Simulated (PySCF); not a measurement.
## Electronic structure of C5H10F2OSi in real space

| atom | x (Å) | y (Å) | z (Å) |
| --- | --- | --- | --- |
| C | -1.9207 | -1.5898 | -0.1081 |
| C | -0.7857 | -0.6624 | 0.2678 |
| C | -1.0529 | 0.7957 | -0.1142 |
| Si | 0.4428 | 1.8539 | 0.3155 |
| C | 1.8577 | 0.7606 | -0.3514 |
| F | 1.8647 | 0.8811 | -1.7340 |
| C | 1.6011 | -0.7097 | -0.0278 |
| F | 1.7949 | -0.8488 | 1.3307 |
| O | 0.3716 | -1.1817 | -0.3945 |
| H | -1.6861 | -2.6217 | 0.1896 |
| H | -2.0777 | -1.5720 | -1.1973 |
| H | -2.8520 | -1.2798 | 0.3871 |
| H | -0.6143 | -0.7294 | 1.3578 |
| H | -1.9652 | 1.1542 | 0.3881 |
| H | -1.2292 | 0.8546 | -1.2022 |
| H | 0.5712 | 2.0416 | 1.7918 |
| H | 0.4570 | 3.1775 | -0.3709 |
| H | 2.8561 | 1.0281 | 0.0329 |
| H | 2.3353 | -1.3443 | -0.5522 |

Geometry: PBE0-D3(BJ)/def2-SVP.

Computed with PySCF 2.14.0, PBE0/pcSseg-1, SCF density, gas phase, non-relativistic.

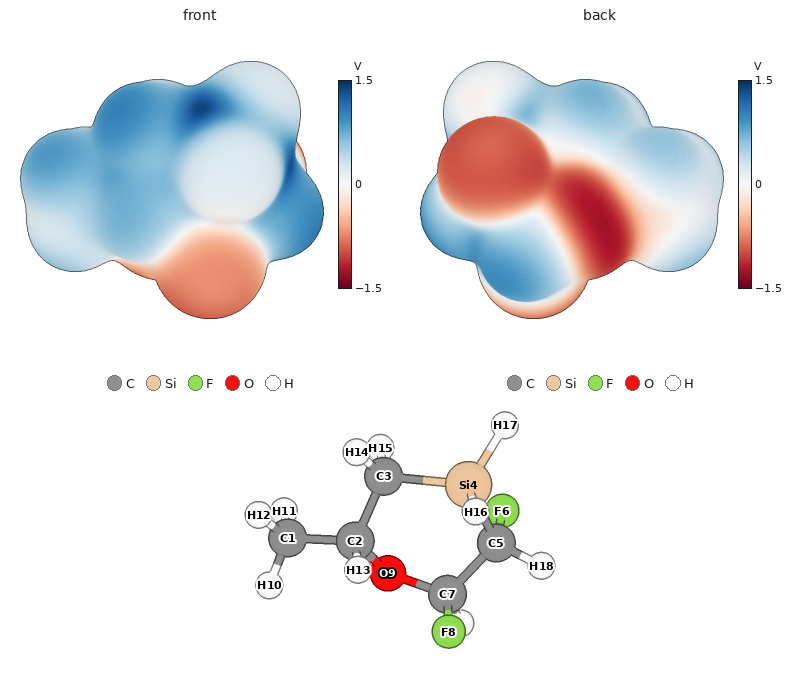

Figure 1. The molecular electrostatic potential painted on the density surface at 0.002 e/bohr³, seen from the front and from behind; red is negative and blue positive. The bare structure is drawn below in the same view.

### Where is the surface potential most negative and most positive?

The most negative region (about −1.2 V, or −28 kcal/mol for a unit charge) lies over O9, the most positive (about +1.3 V, or +30 kcal/mol for a unit charge) over Si4. O9 is a likely acceptor of a hydrogen bond.

### What dipole moment does the calculation give?

Its dipole moment is 1.54 D.

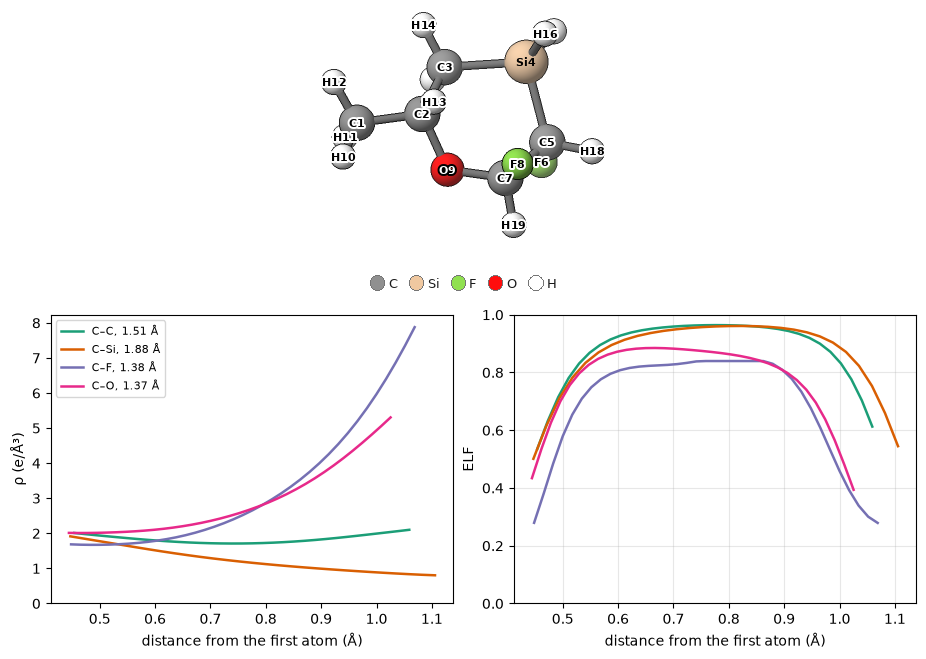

Figure 2. Total electron density and electron localisation function along straight lines between neighbouring atoms. The curves leave out the atomic cores. The structure is drawn too.

### Compare the contacts.

C–C (1.51 Å): ρ at the midpoint is about 1.7 e/Å³; the ELF peaks at about 0.95 between the atoms: localised, covalent bonding.
C–Si (1.88 Å): ρ is about 0.95 e/Å³ halfway; the ELF peaks at about 0.95 between the atoms: a shared electron pair.
C–F (1.38 Å): the density is about 2.1 e/Å³ at the midpoint, with its minimum of 1.7 e/Å³ about 0.5 Å from C; the ELF peaks at about 0.85 between the atoms, as expected for a polar covalent bond.
C–O (1.37 Å): ρ at the midpoint is about 2.3 e/Å³, with its minimum of 2 e/Å³ about 0.5 Å from C; the ELF peaks at about 0.90 between the atoms, as expected for a polar covalent bond.

Timing: the PBE0/pcSseg-1 NMR shielding run behind this (19 atoms in its input) needed 88 s (wall time) on one thread of Arm Neoverse N1, with a peak memory of 1 GiB. The host was shared with other jobs, which can slow a run.
